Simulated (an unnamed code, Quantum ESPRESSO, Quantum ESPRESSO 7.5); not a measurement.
# 1T-TiS2, 1 layer: capacitance across a vacuum gap

Aim: potential against charge for 1T-TiS2, 1 layer facing a metal electrode, and the capacitance that follows.

Calculated with Quantum ESPRESSO 7.5; plane-wave DFT, LDA, GBRV ultrasoft pseudopotentials (geometry by the unnamed code with PAW datasets; geometry under PBE).

**1. Starting point**

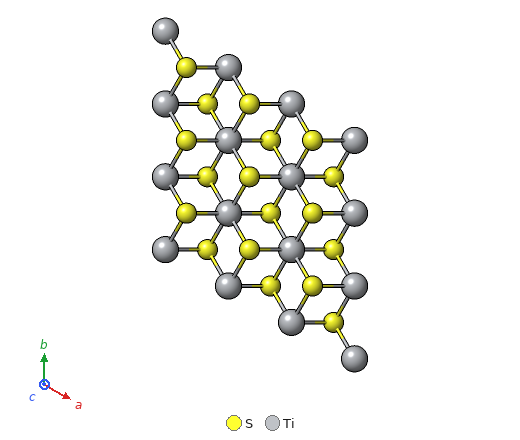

Start, viewed from above; sulfur yellow, titanium light grey. 3×3×1 cells are drawn. Some periodic images of atoms are drawn too.

The cell holds 3 atoms: 2 S and 1 Ti. Its edges and angles: a = 3.410 Å, b = 3.410 Å, c = 19.114 Å, α = 90.0°, β = 90.0°, γ = 120.0°. It derives from TiS2. Vacuum lies along c.

**2. Geometry from the unnamed code**

The geometry comes first, from a plane-wave PAW code, so that the later runs on this slab share one structure.

Contents of input.yaml:

```yaml
crystal:
  lattice:
    - [3.41, 0.0, 0.0]
    - [-1.705, 2.9531466269, 0.0]
    - [0.0, 0.0, 19.1138828923]
  atoms:
    - { symbol: S, position: [0.6666666667, 0.3333333333, 0.4185439476] }
    - { symbol: Ti, position: [0.0, 0.0, 0.5] }
    - { symbol: S, position: [0.3333333333, 0.6666666667, 0.5814560524] }
kpoints:
  mp_grid: { grid: [12, 12, 1] }
hamiltonian:
  xc: pbe
scf:
  occupations: { method: fermi_dirac, width: 0.05 }
  convergence: { dr2_threshold: 1.0e-08 }
efield:
  axis: 3
  dipole_correction: true
  ramp_position: 0.97
  ramp_width: 0.04
relax:
  f_tol: 0.01
  cell: { fix: [c, alpha, beta] }
output:
  write_potential: true
  write_density: true
  volumetric_format: npy
```

Command:

```bash
> dft run input.yaml --threads 4 --pin off --max-ram 8192MiB --backend cpu --events-out ev --progress --plain --runs-dir out
```

Numbers of over 12 decimals in the logs are rounded to 6 here.

The log of the run:

```text
Warning: relax.cell: scf.convergence.dr2_threshold = 1e-8 eV is looser than the 3e-10 eV advised for a relaxation that steers and ends on the stress (1e-10 eV for each atom of the cell: 3). What an SCF threshold leaves in a stress goes as its square root, and in the free energy as the threshold itself, and one threshold admits the most on a small cell: [figures from the program's tests cut] Set scf.convergence.dr2_threshold to 3e-10 eV or tighter. The threshold is an SCF's pass mark: one that does not reach it within its budget of iterations ends unconverged, or closes short of it on a stop that the run arms, and scf.convergence.dr2_threshold's page says what that costs each kind of run
Engine: dft, aarch64-unknown-linux-gnu
Pseudopotentials: kind: paw
Pseudopotential: S, paw, valence charge 6, recommended cutoff 420 eV (normal), S.paw
Pseudopotential: Ti, paw, valence charge 12, recommended cutoff 420 eV (normal), Ti.paw
Functional definition: PBE
  parameter kappa = 0.804
  parameter beta = 0.066725
  exchange = pbe_x(kappa = kappa, mu = beta*pi^2/3)
  correlation = pbe_c(beta = beta)
Crystal: 3 atoms, lattice volume = 192.481 Å³
Basis set: ecut = 420 eV, 3723 PW (Γ), exchange–correlation on 48×48×256 points (8 copies of the dense FFT grid, shifted against one another)
Bands: 16, of which v1, the nominal top of the filled ones, is band 12 counted from 1 (11 counted from 0)
Symmetry: 6 space group operations
k-points: 19 of 144 (time reversal used)
Non-local potential: S, projectors of the file, l = 0: 2, l = 1: 2, l = 2: 2
Non-local potential: Ti, projectors of the file, l = 0: 3, l = 1: 2, l = 2: 3, l = 3: 1
PAW form: soft (Blöchl's): semilocal exchange-correlation on the pseudo side does not see the compensation charge
PAW one-centre angular grid: S, 110 points (default); XC on 64 Gauss nodes
PAW one-centre angular grid: Ti, 590 points (default); XC on 64 Gauss nodes
Initial density: superposition of atomic densities (neutral atoms: chi_scale 0, normalization atom), corrected by the library's trained network
Initial wavefunctions: pseudopotential atomic-orbital guess
Functional: x = pbe(κ = 0.804, μ = 0.219515), c = pbe(β = 0.066725)
SCF iter   1: F=—  HF=-4307.483660 eV  |F-HF|=—  |Δ(HF+E_count)|=         —  Δρ=1.20e-3  dr2=4.76e-3  ethr=1.77e-3  p=0.000 e·Å  D=3.52e-4 V/Å  ΔV_dip=-0.01 eV  dr2_dipole=1.01e-6  V_vac-E_F(+/−)=5.94/5.95 eV  ⟨swp⟩=8.2  Hψ=1951  notcnv=0
efield: sawtooth ramp at fractional position 0.9700 (set: `efield.ramp_position`, or a place that a band, a saddle search or an elastic batch's reference lends), width 0.0400; the density the first Hamiltonian is built on has a dipole p = 0.000 e·Å; the dipole correction subtracts the counter field D = 3.52e-4 V/Å, which shifts the + side's vacuum level by -0.01 eV against the − side's; the planar-averaged density in the ramp window peaks in size at 4.1e-5 e/Å³
preconditioner: auto → LDOS  [metal: Δε(μ)=0.108 eV  Ē_g=6.576 eV  σ=0.050 eV  W_gap=0.43  n_scr=10 (ndim 8)  ℏωp=10.7 eV  f_vac=0.649  D(μ)=0.72/eV (n_scr^D=4)  β→1.0]
SCF iter   2: F=—  HF=-4307.488416 eV  |F-HF|=—  |Δ(HF+E_count)|=   4.76e-3  Δρ=1.89e-3  dr2=1.92e-2  ethr=1.98e-5  p=-0.000 e·Å  D=-2.01e-4 V/Å  ΔV_dip=0.00 eV  dr2_dipole=2.66e-6  V_vac-E_F(+/−)=5.99/5.99 eV  ⟨swp⟩=3.3  Hψ=836  notcnv=0
SCF iter   3: F=—  HF=-4307.486548 eV  |F-HF|=—  |Δ(HF+E_count)|=   1.87e-3  Δρ=3.53e-4  dr2=5.86e-4  ethr=1.98e-5  p=0.000 e·Å  D=1.21e-5 V/Å  ΔV_dip=-0.00 eV  dr2_dipole=9.53e-9  V_vac-E_F(+/−)=5.91/5.91 eV  ⟨swp⟩=2.0  Hψ=494  notcnv=0
SCF iter   4: F=—  HF=-4307.486508 eV  |F-HF|=—  |Δ(HF+E_count)|=   4.01e-5  Δρ=5.35e-5  dr2=1.85e-5  ethr=2.44e-6  p=0.000 e·Å  D=3.16e-5 V/Å  ΔV_dip=-0.00 eV  dr2_dipole=5.10e-8  V_vac-E_F(+/−)=5.91/5.91 eV  ⟨swp⟩=2.1  Hψ=365  notcnv=0
SCF iter   5: F=—  HF=-4307.486471 eV  |F-HF|=—  |Δ(HF+E_count)|=   3.71e-5  Δρ=2.23e-5  dr2=1.19e-6  ethr=7.72e-8  p=-0.000 e·Å  D=-1.18e-5 V/Å  ΔV_dip=0.00 eV  dr2_dipole=1.01e-8  V_vac-E_F(+/−)=5.92/5.92 eV  ⟨swp⟩=2.1  Hψ=455  notcnv=0
SCF iter   6: F=—  HF=-4307.486467 eV  |F-HF|=—  |Δ(HF+E_count)|=   3.63e-6  Δρ=3.43e-6  dr2=1.83e-8  ethr=4.95e-9  p=0.000 e·Å  D=6.73e-6 V/Å  ΔV_dip=-0.00 eV  dr2_dipole=1.26e-9  V_vac-E_F(+/−)=5.92/5.92 eV  ⟨swp⟩=2.1  Hψ=444  notcnv=0
SCF iter   7: F=-4307.486467 eV  HF=-4307.486467 eV  |F-HF|=2.85e-8  |Δ(HF+E_count)|=   2.80e-7  Δρ=1.15e-6  dr2=4.77e-9  ethr=4.17e-11  p=-0.000 e·Å  D=-1.80e-6 V/Å  ΔV_dip=0.00 eV  dr2_dipole=1.00e-9  V_vac-E_F(+/−)=5.92/5.92 eV  ⟨swp⟩=9.8  Hψ=2014  notcnv=0
SCF 1 converged in 7 iterations: F = -4307.486467 eV  dr2 = 4.77e-9
  greatest PAW one-centre occupation: 0.999 electrons in one spin orbital (limit 2), on the Ti atom at site 1 (counted from 0), in its partial waves of l = 0
relax step   1: F+E_penalty+E_count = -4307.48646727 eV  Δ(F+E_penalty+E_count) = +0.000e0 eV  max|allowed force component| = 1.477e0 eV/Å  Δτ_max = 0.0000 Å  P = -2.278 GPa  Ω = 192.481 Å³  fix = [c, alpha, beta]  reactions: c -3.827 GPa  (7 SCF iters, accepted)
Crystal: 3 atoms, lattice volume = 196.461 Å³
Basis set: ecut = 420 eV, 3831 PW (Γ), exchange–correlation on 48×48×256 points (8 copies of the dense FFT grid, shifted against one another)
Initial density: handed on by an earlier stage of this run
Initial wavefunctions: those handed on with the density
iter 1 solved again at ethr=8.08e-4 eV; its pass at ethr=3.10e-3 eV (dr2=1.94e-1 eV) is discarded
SCF iter   1: F=—  HF=-4307.701912 eV  |F-HF|=—  |Δ(HF+E_count)|=         —  Δρ=6.85e-3  dr2=2.33e-1  ethr=8.08e-4  p=-0.000 e·Å  D=-1.78e-6 V/Å  ΔV_dip=0.00 eV  dr2_dipole=1.09e-9  V_vac-E_F(+/−)=5.91/5.91 eV  ⟨swp⟩=1.2  Hψ=2437  notcnv=0
efield: sawtooth ramp at fractional position 0.9700 (set: `efield.ramp_position`, or a place that a band, a saddle search or an elastic batch's reference lends), width 0.0400; the density the first Hamiltonian is built on has a dipole p = -0.000 e·Å; the dipole correction subtracts the counter field D = -1.78e-6 V/Å, which shifts the + side's vacuum level by +0.00 eV against the − side's; the planar-averaged density in the ramp window peaks in size at 2.6e-6 e/Å³
eigensolver tolerance schedule calibrated: the retry pair's looser diagonalisation under-reported the residual by θ = 0.17 (0.28/decade); ethr = c·dr2/N_el runs at the constant in force after the calibration composes with the one it found (an armed cap, an earlier calibration), c = 1.2e-2
[...]
SCF iter   3: F=—  HF=-4307.693607 eV  |F-HF|=—  |Δ(HF+E_count)|=   2.07e-2  Δρ=1.05e-3  dr2=4.10e-3  ethr=7.61e-5  p=0.000 e·Å  D=4.65e-6 V/Å  ΔV_dip=-0.00 eV  dr2_dipole=1.10e-10  V_vac-E_F(+/−)=5.81/5.81 eV  ⟨swp⟩=3.1  Hψ=619  notcnv=0
SCF iter   4: F=—  HF=-4307.693131 eV  |F-HF|=—  |Δ(HF+E_count)|=   4.75e-4  Δρ=1.17e-4  dr2=4.59e-5  ethr=1.71e-5  p=0.000 e·Å  D=3.24e-7 V/Å  ΔV_dip=-0.00 eV  dr2_dipole=2.92e-10  V_vac-E_F(+/−)=5.81/5.81 eV  ⟨swp⟩=1.9  Hψ=367  notcnv=0
SCF iter   5: F=—  HF=-4307.693079 eV  |F-HF|=—  |Δ(HF+E_count)|=   5.22e-5  Δρ=2.64e-5  dr2=1.73e-6  ethr=1.91e-7  p=0.000 e·Å  D=4.15e-6 V/Å  ΔV_dip=-0.00 eV  dr2_dipole=5.83e-11  V_vac-E_F(+/−)=5.81/5.81 eV  ⟨swp⟩=2.9  Hψ=596  notcnv=0
SCF iter   6: F=—  HF=-4307.693074 eV  |F-HF|=—  |Δ(HF+E_count)|=   5.38e-6  Δρ=5.56e-6  dr2=5.46e-8  ethr=7.21e-9  p=0.000 e·Å  D=1.18e-6 V/Å  ΔV_dip=-0.00 eV  dr2_dipole=1.48e-10  V_vac-E_F(+/−)=5.81/5.81 eV  ⟨swp⟩=2.3  Hψ=445  notcnv=0
SCF iter   7: F=-4307.693074 eV  HF=-4307.693074 eV  |F-HF|=2.93e-9  |Δ(HF+E_count)|=   6.72e-8  Δρ=1.00e-6  dr2=2.42e-9  ethr=4.17e-11  p=0.000 e·Å  D=5.85e-6 V/Å  ΔV_dip=-0.00 eV  dr2_dipole=3.70e-10  V_vac-E_F(+/−)=5.81/5.81 eV  ⟨swp⟩=9.7  Hψ=2066  notcnv=0
SCF 3 converged in 7 iterations: F = -4307.693074 eV  dr2 = 2.42e-9
relax step   3: F+E_penalty+E_count = -4307.69307402 eV  Δ(F+E_penalty+E_count) = -2.738e-2 eV  max|allowed force component| = 4.085e-2 eV/Å  Δτ_max = 0.0565 Å  P = -0.164 GPa  Ω = 194.138 Å³  energy of the carried Pulay correction = -2.417e-5 eV  fix = [c, alpha, beta]  reactions: c -0.096 GPa  (7 SCF iters, accepted)
[...]
relax step   4: F+E_penalty+E_count = -4307.69377409 eV  Δ(F+E_penalty+E_count) = -7.001e-4 eV  max|allowed force component| = 7.852e-3 eV/Å  Δτ_max = 0.0008 Å  P = -0.039 GPa  Ω = 193.200 Å³  energy of the carried Pulay correction = -1.052e-5 eV  fix = [c, alpha, beta]  reactions: c -0.019 GPa  (6 SCF iters, accepted)
Initial wavefunctions: pseudopotential atomic-orbital guess (no wavefunctions were taken with the density)
iter 1 solved again at ethr=9.25e-7 eV; its pass at ethr=3.10e-3 eV (dr2=2.22e-4 eV) is discarded
SCF iter   1: F=—  HF=-4307.693614 eV  |F-HF|=—  |Δ(HF+E_count)|=         —  Δρ=2.29e-5  dr2=2.83e-8  ethr=9.25e-7  p=0.000 e·Å  D=3.44e-6 V/Å  ΔV_dip=-0.00 eV  dr2_dipole=4.70e-11  V_vac-E_F(+/−)=5.80/5.80 eV  ⟨swp⟩=3.7  Hψ=2841  notcnv=0
efield: sawtooth ramp at fractional position 0.9700 (set: `efield.ramp_position`, or a place that a band, a saddle search or an elastic batch's reference lends), width 0.0400; the density the first Hamiltonian is built on has a dipole p = 0.000 e·Å; the dipole correction subtracts the counter field D = 3.44e-6 V/Å, which shifts the + side's vacuum level by -0.00 eV against the − side's; the planar-averaged density in the ramp window peaks in size at 2.6e-6 e/Å³
eigensolver tolerance schedule: the retry pair's looser diagonalisation over-reported the residual by 7851.38 of it (diagonalisation noise at an unbounded share of the residual, at the tolerance the schedule requests for it); recorded, not acted on — ethr = c·dr2/N_el stays at c = 1.0e-1
preconditioner: auto → LDOS  [insulator: Δε(μ)=0.393 eV  Ē_g=6.880 eV  σ=0.050 eV  W_gap=0.55  n_scr=10 (ndim 8)  ℏωp=10.7 eV  f_vac=0.663  D(μ)=0.41/eV (n_scr^D=2)  ε∞_Penn≈3.4  β→1.0]
SCF iter   2: F=—  HF=-4307.693783 eV  |F-HF|=—  |Δ(HF+E_count)|=   1.69e-4  Δρ=2.90e-6  dr2=1.80e-8  ethr=1.18e-10  p=-0.000 e·Å  D=-1.26e-7 V/Å  ΔV_dip=0.00 eV  dr2_dipole=2.66e-10  V_vac-E_F(+/−)=5.80/5.80 eV  ⟨swp⟩=4.1  Hψ=864  notcnv=0
SCF iter   3: F=-4307.693783 eV  HF=-4307.693780 eV  |F-HF|=3.08e-6  |Δ(HF+E_count)|=   3.08e-6  Δρ=1.37e-6  dr2=5.17e-9  ethr=4.17e-11  p=0.000 e·Å  D=4.63e-6 V/Å  ΔV_dip=-0.00 eV  dr2_dipole=2.11e-10  V_vac-E_F(+/−)=5.80/5.80 eV  ⟨swp⟩=9.9  Hψ=2453  notcnv=0
SCF 5 converged in 3 iterations: F = -4307.693783 eV  dr2 = 5.17e-9
relax step   5: F+E_penalty+E_count = -4307.69378348 eV  Δ(F+E_penalty+E_count) = -9.382e-6 eV  max|allowed force component| = 7.892e-3 eV/Å  Δτ_max = 0.0000 Å  P = -0.039 GPa  Ω = 193.200 Å³  fix = [c, alpha, beta]  reactions: c -0.018 GPa  stress off target by 4.86e-2 GPa on what of the cell is left free  SCF on the basis re-selected at this cell (its energy is not comparable with the rows above)  (3 SCF iters)
basis re-selected at this cell: Δ(F+E_penalty+E_count) = -9.382e-6 eV, ΔP = +0.000 GPa vs the last step (what re-selecting the basis moved, of the pressure what is left beyond the Pulay correction that the steps carried, after the strain that the cell walked since its last selection, with what the two solves' SCF thresholds leave and, on support functions, any second-order correction that the steps lacked; it is no m [...]
WARN: The input density's exchange-correlation potential varies sharply where the density is thin. Do not read a vacuum level from v_tot or v_xc, or from such a field of the output density. On a cell that repeats whose density bears no net charge and no dipole along the vacuum's axis use v_es (v_loc + v_h of the components); under efield.dipole_correction with no amplitude use v_es + v_field, which holds any external [...]
SCF converged after 3 iterations
Free energy (F): -4307.693783 eV
Harris-Foulkes:  -4307.693780 eV  (|F-HF|=3.08e-6)
Internal energy: -4307.690318 eV  (E = F + TS)
E sigma→0 (E₀):  -4307.692051 eV
Entropy (-TS):   -0.003465 eV (-1.155 meV/atom)
Fermi energy:    -1.758221 eV
Dipole field:    D = -0.000015 V/Å  (p = -0.000016 e·Å, saw-weighted, corrected)
Work function:   Φ+ = 5.7989 eV   Φ− = 5.7986 eV
Levels:          The Fermi level and band energies are counted from a zero that moves with the ramp; work functions are not
--- Per-component energies (eV) ---
  E_band       = -444.015682
  E_kinetic    = 484.539397
  E_local      = -11596.387453  (includes V_loc(G=0)·N_el)
  E_nonlocal   = 62.586503
  E_hartree    = 5540.451910
  E_xc         = -292.103372
  E_vxc        = -297.290378  (∫ρ·V_xc dr)
  E_paw        = -2246.702633  (= ΣΔE_a)
  E_vpaw       = -178.362757  (= ΣTr[D̂ρ^β])
  E_aug_tail   = 0.000134  (compensation charges beyond the density's cutoff)
  E_efield     = 0.000000  (sawtooth field / dipole correction)
  E_vefield    = 0.000070  (∫n·V_field dr)
  E_ewald      = 3739.925196
  E_smearing   = -0.003465  (= −TS)
  E_closure    = 0.000000  (closes the sum)
  Σ components = -4307.693783   (vs F -4307.693783, Δ=0.00e0)
--- Forces (eV/Å), atoms counted from 1 ---
  atom   1  S      0.00000000    -0.00000000     0.00789568
  atom   2  Ti     0.00000000     0.00000000    -0.00000465
  atom   3  S     -0.00000000     0.00000000    -0.00788001
  max |Σ_I F_I| component: 1.10e-5 eV/Å
--- Stress (GPa, compression-positive) ---
       -0.048624       0.000000       0.000000
        0.000000      -0.048624       0.000000
        0.000000       0.000000      -0.018420
  P = ⅓ Tr σ = -0.0386 GPa (-0.386 kbar)
--- Band table (eV; the first three rows and the last of 19) ---
  k-point 0: bands = [... 8 lower, -4.5226, -3.1546, -1.7489, -1.7489, -1.3138, -1.3138, -0.6674, 1.8478]
  k-point 1: bands = [... 8 lower, -4.4938, -2.9514, -2.4409, -2.1417, -1.1439, -0.9365, -0.5114, 1.5545]
  k-point 2: bands = [... 8 lower, -4.4262, -3.5502, -2.7052, -2.6208, -1.2014, -0.5208, -0.2414, 1.1343]
  k-point 18: bands = [... 8 lower, -5.7681, -4.3832, -4.1431, -4.1431, -0.6437, -0.1577, -0.1577, 1.4431]
--- Relaxed structure (4 steps of the walk, 4 accepted, 1 SCFs on fresh bases) ---
  F+E_penalty+E_count = -4307.69378348 eV   max|allowed force component| = 7.892e-3 eV/Å   (the final SCF, on the basis selected at the relaxed cell)
  cell:  # Å, volume = 193.2005 Å³
    - [3.416366, 0.0, 0]
    - [-1.708183, 2.958659, 0]
    - [0, 0, 19.1138828923]
  atoms:
    - { symbol: S, position: [0.666667, 0.333333, 0.425734] }
    - { symbol: Ti, position: [0, 0, 0.500000] }
    - { symbol: S, position: [0.333333, 0.666667, 0.574266] }
```

Elapsed: 6 s, on 4 threads of Arm Neoverse V2, shared host; peak memory 0.44 GiB.

Relaxation path:

```
step  energy less that of the first step (eV)  largest force component (eV/Å)  pressure (GPa)  volume (Å³)
   1                                   0.0000                          1.4767           -2.28       192.48
   2                                  -0.1792                          0.5346            0.56       196.46
   3                                  -0.2066                          0.0409           -0.16       194.14
   4                                  -0.2073                          0.0079           -0.04       193.20
  5*                                  -0.2073                          0.0079           -0.04       193.20
```

Relaxation steps marked * repeat the geometry before them on a plane-wave basis chosen anew for their cell, so energy and pressure can jump there.

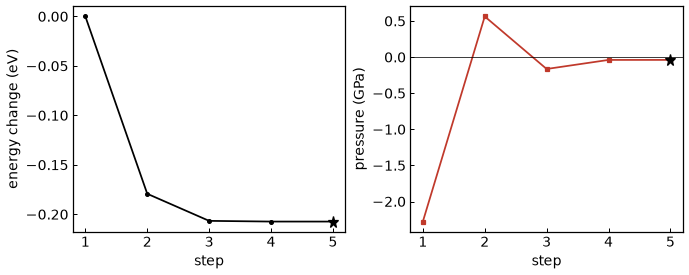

Energy and pressure along the relaxation. Stars mark steps on a basis chosen anew.

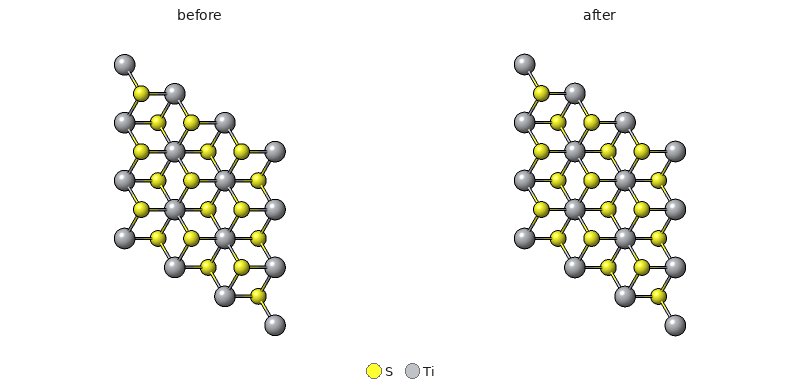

The structure before and after the relaxation, drawn at the same scale.

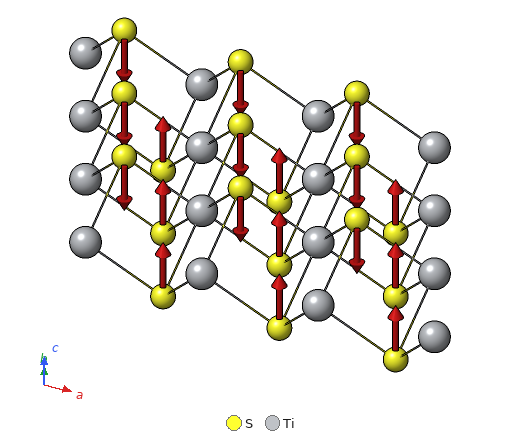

Displacements in the relaxation, exaggerated, measured against the changing cell; the longest in the cell stands for 0.14 Å. 3×3×1 cells are drawn. Some periodic images of atoms are drawn too.

```
cell as run  before  after  change
      a (Å)   3.410  3.416  +0.2 %
      b (Å)   3.410  3.416  +0.2 %
```

The atoms that moved most (Å, along periodic axes as changes of fractional coordinates times the final cell, across vacuum about the mean position):

```
atom     dx     dy      dz  length
  S1  0.000  0.000   0.137   0.137
  S3  0.000  0.000  -0.137   0.137
```

Final coordinates:

```xyz
3
Lattice="3.4164 0.0000 0.0000 -1.7082 2.9587 0.0000 0.0000 0.0000 19.1139" Properties=species:S:1:pos:R:3
S     1.7082    0.9862    8.1374
Ti    0.0000    0.0000    9.5569
S     0.0000    1.9724   10.9765
```

Read from the output:

| Quantity | Value |
| --- | --- |
| free energy | -4307.6938 eV |
| energy at zero smearing | -4307.6921 eV |
| smearing term TS | 0.003465 eV |
| Fermi energy | -1.758 eV |
| gap by band count | 0.06819 eV |
| symmetry operations | 6 |
| work function of the upper face | 5.799 eV |
| work function of the lower face | 5.799 eV |
| dipole along the normal | -1.63e-5 e·Å |

(Continued in part 2 of 5.)

[Logs are printed without paths, hosts, clocks, repeated set-up lines and the standing remarks that a program may print on its own settings, such as how far it seeks lower states.]

[Hosts, paths, dates, database ids (printed as entryN), source tags and the programs' standing remarks are cut or masked in the printed files.]

[Maps of the electrostatic potential energy from the unnamed code leave out the sawtooth potential of an applied field or a dipole correction, so their vacuum need not be flat; planar profiles and work functions include it.]
